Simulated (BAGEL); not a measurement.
**C2H2ClF (1-chloro-2-fluoroethylene): HF/3-21G (density fitting with qzvpp-jkfit)**

Aim: the vertical singlet–triplet gap of C2H2ClF (1-chloro-2-fluoroethylene) at HF/3-21G (density fitting with qzvpp-jkfit), from 2 runs. 

Program for the calculation: BAGEL 1.2.2.

### Step 1. The molecule

The species is C2H2ClF (6 atoms), meant as a singlet with charge 0. SMILES: `F/C=C/Cl`. The coordinates come from a PBE0-D4/def2-TZVP relaxation.

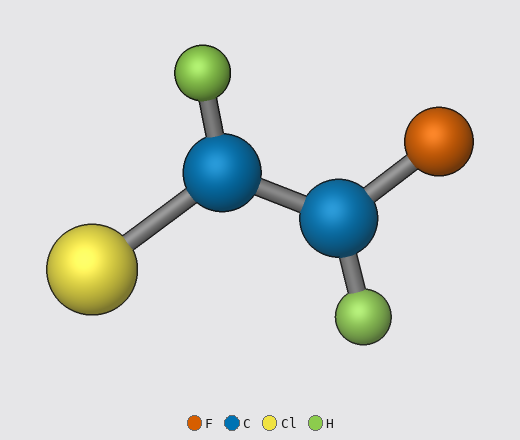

Viewed from a chosen angle; fluorine orange, carbon blue, chlorine yellow, hydrogen green.

### Step 2. The energy at HF/3-21G (density fitting with qzvpp-jkfit)

Input file input.json:

```json
{ "bagel": [

{
  "title": "molecule",
  "basis": "3-21g",
  "df_basis": "qzvpp-jkfit",
  "angstrom": true,
  "geometry": [
    { "atom": "F", "xyz": [   -0.308300,    1.774900,    0.089700 ] },
    { "atom": "C", "xyz": [   -0.015000,    0.565100,   -0.386500 ] },
    { "atom": "C", "xyz": [    0.005100,   -0.486500,    0.411700 ] },
    { "atom": "Cl", "xyz": [    0.378700,   -2.049200,   -0.181100 ] },
    { "atom": "H", "xyz": [    0.191800,    0.551900,   -1.449500 ] },
    { "atom": "H", "xyz": [   -0.210300,   -0.420200,    1.469400 ] }
  ]
},
{
  "title": "hf"
},
{
  "title": "print",
  "file": "orbitals.molden",
  "orbitals": true
}

]}
```

Started as:

```sh
$ BAGEL_NUM_THREADS=1 BAGEL input.json > input.out
```

What it wrote:

```text
* using 1 threads per process

  ===============================================================
  ===============================================================

  *** Geometry ***

  { "atom" : "F", "xyz" : [     -0.582603,      3.354075,      0.169508 ] },
  { "atom" : "C", "xyz" : [     -0.028346,      1.067884,     -0.730379 ] },
  { "atom" : "C", "xyz" : [      0.009638,     -0.919352,      0.778000 ] },
  { "atom" : "Cl", "xyz" : [      0.715639,     -3.872427,     -0.342229 ] },
  { "atom" : "H", "xyz" : [      0.362449,      1.042940,     -2.739158 ] },
  { "atom" : "H", "xyz" : [     -0.397409,     -0.794063,      2.776764 ] },

  Number of auxiliary basis functions:      391

  Since a DF basis is specified, we compute 2- and 3-index integrals:
    o Being stored without compression. Storage requirement is 0.006 GB

  Number of basis functions:       44
  Number of electrons      :       40

    * METHOD: MOLECULE                             0.10

  *** RHF ***

  === Nuclear Repulsion ===
   140.9940588448

      * DIIS with orbital gradients will be used.

  === RHF iteration (3-21g) ===
      0       -632.55398716          0.01913451           0.02
      1       -632.60578959          0.01026113           0.02
      2       -632.61936293          0.00175723           0.02
      3       -632.62011689          0.00028422           0.02
      4       -632.62014465          0.00012084           0.02
      5       -632.62014888          0.00003207           0.02
      6       -632.62014922          0.00000788           0.02
      7       -632.62014924          0.00000229           0.02
      8       -632.62014925          0.00000070           0.02
      9       -632.62014925          0.00000029           0.02
     10       -632.62014925          0.00000011           0.02
     11       -632.62014925          0.00000003           0.02
     12       -632.62014925          0.00000001           0.02
     13       -632.62014925          0.00000000           0.02
    * SCF iteration converged.

    * Permanent dipole moment:
           (   -0.000469,    -0.123311,     0.108120) a.u.

    * METHOD: HF                                   0.33

    * METHOD: PRINT                                0.01

  ===============================================================
```

Run time: 0.56 s. Hardware: 1 thread of Arm Neoverse V1, shared host.

### Step 3. The triplet at the same level

Input file hf.json:

```json
{ "bagel" : [

{
  "title" : "molecule",
  "basis" : "3-21g",
  "df_basis" : "qzvpp-jkfit",
  "angstrom" : "true",
  "geometry" : [
    { "atom" : "F", "xyz" : [   -0.308300,    1.774900,    0.089700 ] },
    { "atom" : "C", "xyz" : [   -0.015000,    0.565100,   -0.386500 ] },
    { "atom" : "C", "xyz" : [    0.005100,   -0.486500,    0.411700 ] },
    { "atom" : "Cl", "xyz" : [    0.378700,   -2.049200,   -0.181100 ] },
    { "atom" : "H", "xyz" : [    0.191800,    0.551900,   -1.449500 ] },
    { "atom" : "H", "xyz" : [   -0.210300,   -0.420200,    1.469400 ] }
  ]
},
{ "title" : "uhf", "nopen" : 2 },
{ "title" : "print", "file" : "orbitals.molden", "orbitals" : "true" }

]}
```

Started as:

```sh
$ BAGEL_NUM_THREADS=1 BAGEL hf.json > hf.out
```

What it wrote:

```text
* using 1 threads per process

  ===============================================================
  ===============================================================

  *** Geometry ***

  { "atom" : "F", "xyz" : [     -0.582603,      3.354075,      0.169508 ] },
  { "atom" : "C", "xyz" : [     -0.028346,      1.067884,     -0.730379 ] },
  { "atom" : "C", "xyz" : [      0.009638,     -0.919352,      0.778000 ] },
  { "atom" : "Cl", "xyz" : [      0.715639,     -3.872427,     -0.342229 ] },
  { "atom" : "H", "xyz" : [      0.362449,      1.042940,     -2.739158 ] },
  { "atom" : "H", "xyz" : [     -0.397409,     -0.794063,      2.776764 ] },

  Number of auxiliary basis functions:      391

  Since a DF basis is specified, we compute 2- and 3-index integrals:
    o Being stored without compression. Storage requirement is 0.006 GB

  Number of basis functions:       44
  Number of electrons      :       40

    * METHOD: MOLECULE                             0.10

  *** Open-shell HF ***

  === Nuclear Repulsion ===
   140.9940588448

      * DIIS with orbital gradients will be used.

  === UHF iteration (3-21g) ===
      0       -632.38926266          0.03708821           0.04
      1       -632.45633134          0.02130085           0.04
      2       -632.47461570          0.01242320           0.04
      3       -632.48233606          0.00236453           0.04
      4       -632.48655799          0.00132903           0.04
      5       -632.48864711          0.00055595           0.04
      6       -632.48894861          0.00025179           0.04
      7       -632.48900390          0.00011044           0.04
      8       -632.48901234          0.00002913           0.04
      9       -632.48901333          0.00001259           0.04
     10       -632.48901350          0.00000519           0.04
     11       -632.48901355          0.00000216           0.04
     12       -632.48901356          0.00000098           0.04
     13       -632.48901357          0.00000043           0.04
     14       -632.48901357          0.00000019           0.04
     15       -632.48901357          0.00000013           0.04
     16       -632.48901357          0.00000008           0.04
     17       -632.48901357          0.00000003           0.04
     18       -632.48901357          0.00000001           0.04
     19       -632.48901357          0.00000001           0.04
    * SCF iteration converged.

    * S^2 (UHF) is 2.0239

    * Permanent dipole moment:
           (   -0.008886,     0.082082,    -0.022798) a.u.

    * METHOD: UHF                                  0.81

    * METHOD: PRINT                                0.01

  ===============================================================
```

It took 1.1 s on 1 thread of Arm Neoverse V1, shared host.

### Step 4. Summary of results

Level: HF/3-21G (density fitting with qzvpp-jkfit).

| quantity | value |
| --- | --- |
| singlet: total energy | -632.62015 Eh |
| singlet: dipole moment | 0.42 D |
| singlet: HOMO energy | -10.31 eV |
| singlet: LUMO energy | 4.23 eV |
| singlet: HOMO–LUMO gap | 14.54 eV |
| triplet: total energy | -632.48901 Eh |
| triplet: dipole moment | 0.22 D |
| triplet: ⟨S²⟩ | 2.024 |
| vertical energy of the triplet above the singlet | 3.568 eV |

At this shape the triplet lies 3.57 eV (82 kcal/mol) above the singlet.
